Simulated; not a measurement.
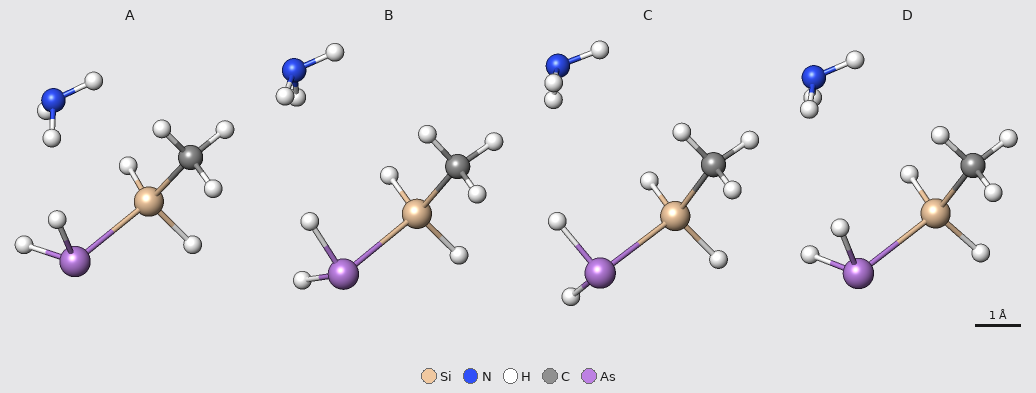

4 geometries from one relaxation of CH$_{10}$AsNSi, in shuffled order. Style: ball-and-stick. Shown at a tilt.

The run was meant to prepare an end point of a later path (reaction) calculation, from a guessed geometry; whether the relaxed structure still is that end point isn't judged here.

The calculation used RHF/def2-SVP. Settings: no spin polarisation; force threshold 0.03 eV/Å; at most 50 steps.

Put them in the order of the run, from the start to the converged end.

Answer. A, D, B, C. They are steps 0, 4, 11, 24, at +0.393 eV, +0.062 eV, +0.015 eV relative to the last. The largest move after the best rigid fit is that of an H atom, 1.39 Å. By element the largest moves are H 1.39 Å, N 0.84 Å, Si 0.37 Å, As 0.35 Å, C 0.21 Å. Some distances before and after: As–Si 2.330 → 2.390 Å, H–Si 1.475 → 1.483 Å, H–N 1.001 → 1.005 Å, C–Si 1.892 → 1.888 Å. Among the angles between lasting bonds that change: H–Si–C 106.3° → 110.7°, H–Si–C 114.5° → 110.3°, H–Si–H 105.1° → 108.1°. Among other motions, groups turn about As–Si by about 40°. After 22 accepted moves (24 points after the start) the energy has fallen by 0.393 eV. Largest force component: 0.92 eV/Å at the start, 0.029 eV/Å at the end. The line search rejected the trial steps at points 7, 10 of the run, counted from 0. Cost: 70 s on 2 threads of Arm Neoverse V1, on a shared host, peak memory 0.31 GiB.
